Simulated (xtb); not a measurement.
**Molecular dynamics of C$_{4}$H$_{10}$Zn (part 1 of 2)**

C$_{4}$H$_{10}$Zn (ZnMe(iPr)), SMILES [CH3][Zn][CH](C)C, computed with GFN2-xTB (xtb 6.7.1 later snapshot).

The geometry was optimised with GFN2-xTB.

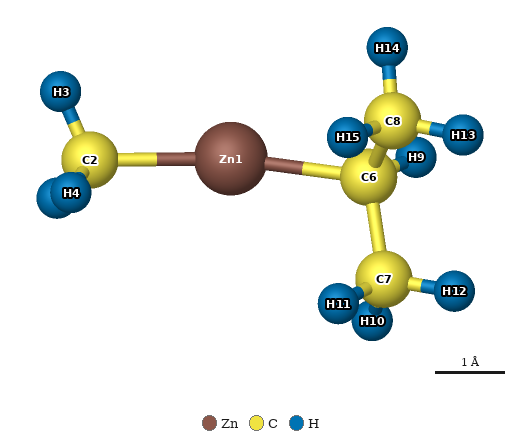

Fig. 1: The input geometry (ball-and-stick view, seen at a tilt; atoms are numbered from 1 in the order of the input). Sticks mark near contacts. Bond lengths as drawn: C–C 1.53 Å, C–H 1.09 Å and C–Zn 2.06 to 2.07 Å.

**Input (start.xyz)**
```
15
C4H10Zn
Zn    -0.71499300     0.01985900     1.05967400
C     -0.24748900     0.02006700     3.06860000
H     -0.57114400     0.92646800     3.57114500
H      0.83092900    -0.05135800     3.18866600
H     -0.68950400    -0.81800500     3.59870800
C     -0.51201700    -0.01055900    -1.00208000
C      0.29116900    -1.25683000    -1.37702200
C      0.24604800     1.24412300    -1.43746000
H     -1.45050600    -0.04090000    -1.56219500
H     -0.26114300    -2.16690200    -1.14512900
H      1.24421800    -1.28890000    -0.84687700
H      0.51065200    -1.26151000    -2.44815800
H      0.46574200     1.20453900    -2.50784600
H     -0.33885400     2.14371500    -1.24940100
H      1.19688200     1.33617200    -0.91060600
```

**File xcontrol**
```
$chrg 0
$spin 0
$md
   temp=300
   time=0.2
   step=0.25
   dump=20
   hmass=1
   shake=0
   nvt=false
$end
```

Run on 1 thread of Arm Neoverse V2, 24 GiB of memory available, shared host.

Run as:
```bash
xtb start.xyz --md -I xcontrol --gfn 2 --parallel 1 > xtb.out 2> xtb.err
```

**Log**
```
* xtb version 6.7.1
   ID    Z sym.   atoms
    1   30 Zn     1
    2    6 C      2, 6-8
    3    1 H      3-5, 9-15

           -------------------------------------------------
          |                Calculation Setup                |
           -------------------------------------------------

          program call               : xtb start.xyz --md -I xcontrol --gfn 2 --parallel 1
          coordinate file            : start.xyz
          omp threads                :                     1

           -------------------------------------------------
          |                 G F N 2 - x T B                 |
           -------------------------------------------------

      * Hamiltonian:
        H0-scaling (s, p, d)           1.850000    2.230000    2.230000
        zeta-weighting                 0.500000
      * Dispersion:
        s8                             2.700000
        a1                             0.520000
        a2                             5.000000
        s9                             5.000000
      * Repulsion:
        kExp                           1.500000    1.000000
        rExp                           1.000000
      * Coulomb:
        alpha                          2.000000
        third order                    shell-resolved
        anisotropic                    true
        a3                             3.000000
        a5                             4.000000
        cn-shift                       1.200000
        cn-exp                         4.000000
        max-rad                        5.000000

          ...................................................
          :                      SETUP                      :
          :.................................................:
          :  # basis functions                  30          :
          :  # atomic orbitals                  30          :
          :  # shells                           20          :
          :  # electrons                        28          :
          :  max. iterations                   250          :
          :  Hamiltonian                  GFN2-xTB          :
          :  restarted?                      false          :
          :  GBSA solvation                  false          :
          :  PC potential                    false          :
          :  electronic temp.          300.0000000     K    :
          :  accuracy                    1.0000000          :
          :  -> integral cutoff          0.2500000E+02      :
          :  -> integral neglect         0.1000000E-07      :
          :  -> SCF convergence          0.1000000E-05 Eh   :
          :  -> wf. convergence          0.1000000E-03 e    :
          :  Broyden damping             0.4000000          :
          :  net charge                          0          :
          :  unpaired electrons                  0          :
          ...................................................

 iter      E             dE          RMSdq      gap      omega  full diag
   1    -14.2545554 -0.142546E+02  0.888E+00    3.65       0.0  T
   2    -14.2928952 -0.383398E-01  0.328E+00    4.58       1.0  T
   3    -14.2561198  0.367754E-01  0.308E+00    3.48       1.0  T
   4    -14.3424183 -0.862985E-01  0.953E-01    3.85       1.0  T
   5    -14.3465760 -0.415777E-02  0.297E-01    3.92       1.0  T
   6    -14.3477405 -0.116445E-02  0.855E-02    3.91       1.0  T
   7    -14.3477416 -0.107481E-05  0.379E-02    3.92       1.0  T
   8    -14.3477453 -0.370369E-05  0.120E-02    3.91       2.1  T
   9    -14.3477459 -0.658557E-06  0.244E-03    3.92      10.6  T
  10    -14.3477459 -0.132666E-07  0.673E-04    3.92      38.4  T
  11    -14.3477459 -0.278654E-09  0.258E-04    3.92      99.9  T

   *** convergence criteria satisfied after 11 iterations ***

         #    Occupation            Energy/Eh            Energy/eV
      -------------------------------------------------------------
         1        2.0000           -0.6036658             -16.4266
       ...           ...                  ...                  ...
         8        2.0000           -0.4560120             -12.4087
         9        2.0000           -0.4511872             -12.2774
        10        2.0000           -0.4504447             -12.2572
        11        2.0000           -0.4369903             -11.8911
        12        2.0000           -0.4301406             -11.7047
        13        2.0000           -0.4224302             -11.4949
        14        2.0000           -0.3391832              -9.2296 (HOMO)
        15                         -0.1952684              -5.3135 (LUMO)
        16                         -0.0639797              -1.7410
        17                         -0.0485954              -1.3223
        18                          0.1157822               3.1506
        19                          0.1361549               3.7050
       ...                                ...                  ...
        30                          0.8114130              22.0797
      -------------------------------------------------------------
                  HL-Gap            0.1439148 Eh            3.9161 eV
             Fermi-level           -0.2672258 Eh           -7.2716 eV

 SCC (total)                   0 d,  0 h,  0 min,  0.004 sec
 SCC setup                      ...        0 min,  0.000 sec (  1.434%)
 Dispersion                     ...        0 min,  0.000 sec (  1.287%)
 classical contributions        ...        0 min,  0.000 sec (  0.210%)
 integral evaluation            ...        0 min,  0.001 sec ( 11.826%)
 iterations                     ...        0 min,  0.002 sec ( 55.335%)
 molecular gradient             ...        0 min,  0.001 sec ( 27.912%)
 printout                       ...        0 min,  0.000 sec (  1.771%)

         :::::::::::::::::::::::::::::::::::::::::::::::::::::
         ::                     SUMMARY                     ::
         :::::::::::::::::::::::::::::::::::::::::::::::::::::
         :: total energy             -14.147197922265 Eh    ::
         :: gradient norm              0.000070329125 Eh/a0 ::
         :: HOMO-LUMO gap              3.916121607937 eV    ::
         ::.................................................::
         :: SCC energy               -14.347722046889 Eh    ::
         :: -> isotropic ES            0.034631689067 Eh    ::
         :: -> anisotropic ES          0.005368743323 Eh    ::
         :: -> anisotropic XC          0.009032223182 Eh    ::
         :: -> dispersion             -0.007371734853 Eh    ::
         :: repulsion energy           0.200524124625 Eh    ::
         :: add. restraining           0.000000000000 Eh    ::
         :: total charge               0.000000000000 e     ::
         :::::::::::::::::::::::::::::::::::::::::::::::::::::

           -------------------------------------------------
          |                Property Printout                |
           -------------------------------------------------

    * Orbital Energies and Occupations

         #    Occupation            Energy/Eh            Energy/eV
      -------------------------------------------------------------
         1        2.0000           -0.6036658             -16.4266
         2        2.0000           -0.5791874             -15.7605
         3        2.0000           -0.5602609             -15.2455
         4        2.0000           -0.5395612             -14.6822
         5        2.0000           -0.4964489             -13.5091
         6        2.0000           -0.4893485             -13.3159
         7        2.0000           -0.4698660             -12.7857
         8        2.0000           -0.4560120             -12.4087
         9        2.0000           -0.4511872             -12.2774
        10        2.0000           -0.4504447             -12.2572
        11        2.0000           -0.4369903             -11.8911
        12        2.0000           -0.4301406             -11.7047
        13        2.0000           -0.4224302             -11.4949
        14        2.0000           -0.3391832              -9.2296 (HOMO)
        15                         -0.1952684              -5.3135 (LUMO)
        16                         -0.0639797              -1.7410
        17                         -0.0485954              -1.3223
        18                          0.1157822               3.1506
        19                          0.1361549               3.7050
        20                          0.1543654               4.2005
        21                          0.1789504               4.8695
        22                          0.2071347               5.6364
        23                          0.2234757               6.0811
        24                          0.2297423               6.2516
        25                          0.2303781               6.2689
       ...                                ...                  ...
        30                          0.8114130              22.0797
      -------------------------------------------------------------
                  HL-Gap            0.1439148 Eh            3.9161 eV
             Fermi-level           -0.2672258 Eh           -7.2716 eV

     #   Z          covCN         q      C6AA      α(0)
     1  30          1.659     0.243   122.324    21.605
     2   6          3.590    -0.215    25.542     7.323
     3   1          0.925     0.031     2.577     2.510
     4   1          0.925     0.030     2.587     2.515
     5   1          0.925     0.031     2.577     2.511
     6   6          3.685    -0.116    22.936     6.856
     7   6          3.769    -0.096    22.372     6.741
     8   6          3.766    -0.096    22.375     6.742
     9   1          0.924     0.024     2.672     2.556
    10   1          0.925     0.026     2.646     2.544
    11   1          0.924     0.026     2.646     2.544
    12   1          0.924     0.031     2.572     2.508
    13   1          0.924     0.031     2.575     2.509
    14   1          0.925     0.026     2.646     2.544
    15   1          0.924     0.026     2.648     2.545

 Mol. C6AA /au·bohr⁶  :       2137.728851
 Mol. C8AA /au·bohr⁸  :      65322.693237
 Mol. α(0) /au        :         74.553205

Wiberg/Mayer (AO) data.
largest (>0.10) Wiberg bond orders for each atom

 ---------------------------------------------------------------------------
     #   Z sym  total        # sym  WBO       # sym  WBO       # sym  WBO
```

The xtb run behind this (15 atoms in its input) needed 2.6 s of wall time on one thread of Arm Neoverse V2. The machine was shared with other jobs.
